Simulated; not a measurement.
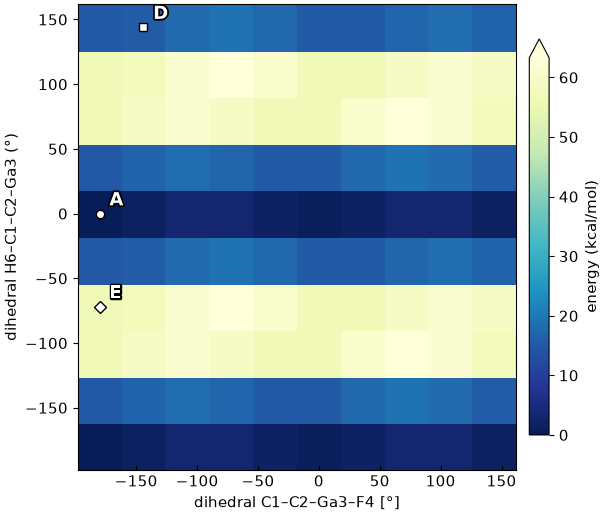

C2H3F2Ga, SMILES C=[CH][Ga]([F])[F]. 
- The first coordinate is: dihedral C1–C2–Ga3–F4; the second: dihedral H6–C1–C2–Ga3.
- Nothing is relaxed (all other coordinates rigid).
- Grid: 10 × 10 points; 60 points were computed and 40 follow by symmetry.
- Energies: kcal/mol, counted from the lowest grid point.
- The dihedral twists a double bond; near 90° a spin-restricted reference is unreliable.
- The calculation used RKS r2SCAN-D4/def2-SVP.

In the figure: one coloured cell a grid point, one colour for all values above the top of the scale, lettered points.

Rank the lettered points by energy, lowest first.

A (0 kcal/mol), D (15 kcal/mol), E (57 kcal/mol).

Timing: the run behind this (8 atoms in its input) took 7.4 min of wall time on one thread of AMD EPYC 7R43 (Zen 3). The host was shared, and the program was a development build.
